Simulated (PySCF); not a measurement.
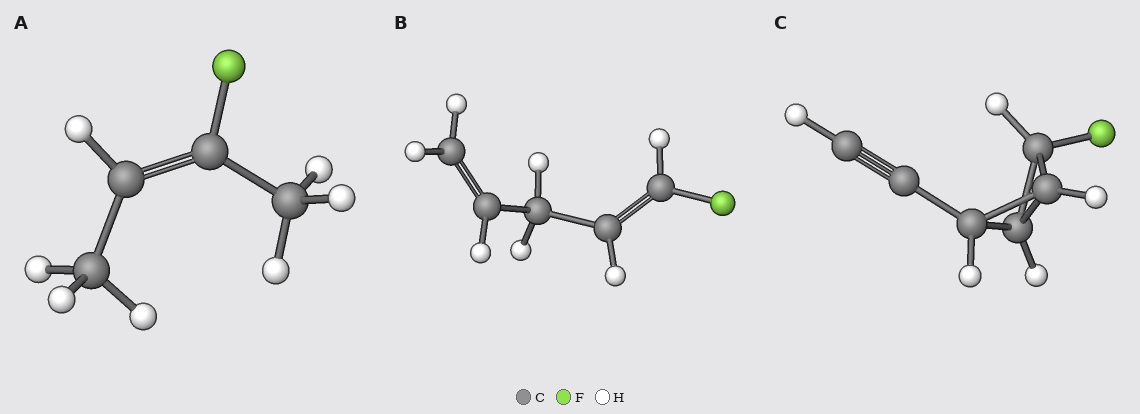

Figure made from data computed with PySCF.

```xyz
12
charge 0, multiplicity 1
C     1.9805    0.9813    1.5222
C     1.1891    0.8591    0.6130
C     0.2530    0.7274   -0.4869
C    -0.1626   -0.5995   -1.0410
C    -0.8245   -1.1345    0.1744
F    -1.7777   -2.0696   -0.0449
C    -1.1477    0.2327   -0.3045
H     2.6831    1.0873    2.3278
H     0.3541    1.5155   -1.2436
H    -0.1240   -0.9885   -2.0572
H    -0.2822   -1.3207    1.1120
H    -2.1007    0.6810   -0.5807
```

Which panel shows the molecule in this file?

C. The file holds C6H5F, `C#C[C@H]1[C@H]2[C@H](F)[C@@H]12`.

Cost: 3 timed runs behind this (inputs of 12 to 13 atoms) took 23 to 72 s of wall time each, on one thread of Arm Neoverse N1. The hosts were shared with other jobs, which can slow a run.
